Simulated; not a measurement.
## Ligand exchange: NaBr + CCl3F → NaF + CBrCl3

Species: NaBr, singlet; CCl3F (trichlorofluoromethane) `FC(Cl)(Cl)Cl`, singlet; NaF, singlet; CBrCl3 (bromotrichloromethane) `ClC(Cl)(Cl)Br`, singlet. The partners trade Br for F: Na–Br and C–F bonds give way to Na–F and C–Br.

Shapes, held fixed at every level: PBE0-D4/def2-TZVP. Programs: an electronic-structure code. The zero-point and thermal change to 298 K, harmonic and unscaled (PBE0-D4/def2-TZVP), is -3.5 kJ/mol.

| level | kind | ΔH(298 K) (kJ/mol) | less CCSD(T)/def2-TZVPP | core time (sum over the molecules) |
| --- | --- | --- | --- | --- |
| PBE-D4/def2-TZVPP | GGA | +101.5 | -8.8 | 18 s |
| r2SCAN-D4/def2-TZVPP | meta-GGA | +121.9 | +11.6 | 42 s |
| BHLYP-D4/def2-TZVPP | global hybrid | +126.1 | +15.8 | 26 s |
| PBE0-D4/def2-TZVPP | global hybrid | +118.0 | +7.7 | 25 s |
| r2SCAN0-D4/def2-TZVPP | global hybrid | +130.1 | +19.8 | 45 s |
| wB97X-V/def2-TZVPP | range-separated hybrid | +119.1 | +8.8 | 56 s |
| CCSD/def2-SVP | coupled cluster or CI | +142.5 | +32.2 | – |
| CCSD(T)/def2-TZVPP | coupled cluster or CI | +110.3 | 0.0 | 3.6 min |

The highest level, CCSD(T)/def2-TZVPP, gives ΔH(298 K) = +110.3 kJ/mol; the levels span +101.5 to +142.5. The column of differences is taken from that level and isn't an error. No measured value is set beside it here. Relativity is left out for Br. Outer-core shells of Br, Na are correlated in most correlated rows, in sets that cover them unevenly. Core time is wall time times threads, on shared x86 and Arm servers, and rough.

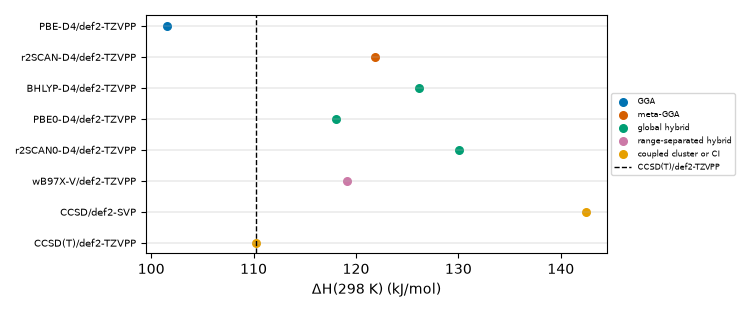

The values of the table, level by level.

Run times: 36 timed runs behind this (inputs of 2 to 5 atoms) needed 0.15 to 61 s of wall time each (median 2.2 s), on 2 to 4 threads of AMD EPYC 7R13 or Arm Neoverse V1 (where recorded). For example: CCSD(T)/def2-SVP single point (4 runs), 0.15 to 2.3 s each; PBE0-D4/def2-TZVP vibrational analysis (4 runs), 3.3 to 61 s each. Each time covers all that its run computed. Some hosts were shared with other jobs. The program was a development build.
